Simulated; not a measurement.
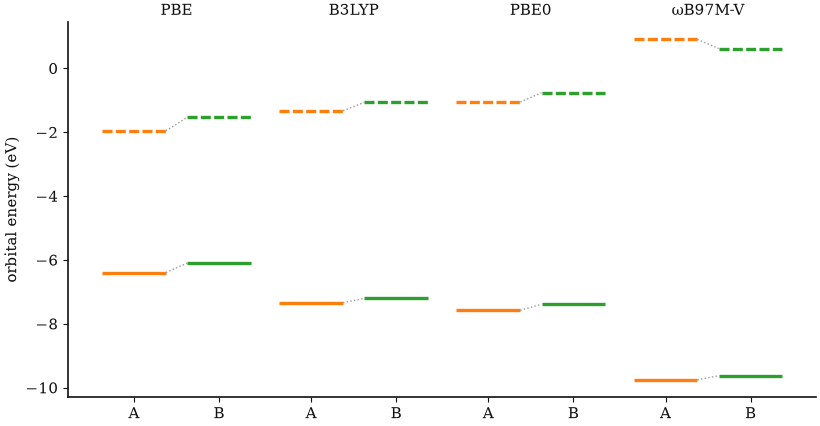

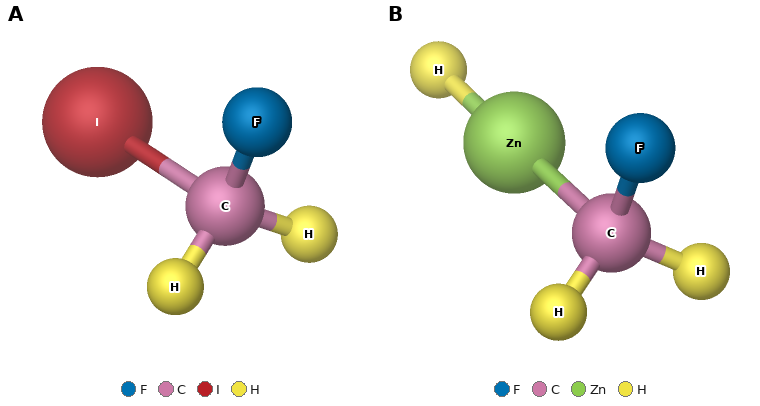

One change: A, CH₂FI (SMILES FCI), becomes B, CH₃FZn (SMILES F[CH2][ZnH]). I on C is replaced by ZnH. HOMO (solid) and LUMO (dashed) computed in def2-TZVPP at PBE0-D4/def2-TZVP geometries, both minima by their frequencies, gas phase. Empty levels above zero depend strongly on the basis.

**What does the change do to HOMO and LUMO?**

PBE: the HOMO rises by 0.29 eV, the LUMO rises by 0.43 eV, and the separation goes from 4.43 to 4.56 eV. B3LYP: the HOMO rises by 0.14 eV, the LUMO rises by 0.27 eV, and the separation goes from 6.01 to 6.14 eV. PBE0: the HOMO rises by 0.19 eV, the LUMO rises by 0.29 eV, and the separation goes from 6.52 to 6.62 eV. ωB97M-V: the HOMO rises by 0.13 eV, the LUMO falls by 0.29 eV, and the separation goes from 10.66 to 10.25 eV.

**Do the functionals agree on the effect?**

Not on every direction; the HOMO shift lies between 0.13 and 0.29 eV and the LUMO shift between −0.29 and 0.43 eV, while the separations themselves differ by up to 6.2 eV between functionals.

Known limits of this run: core potentials past krypton; spin-orbit coupling is left out, and with I it can shift these values.
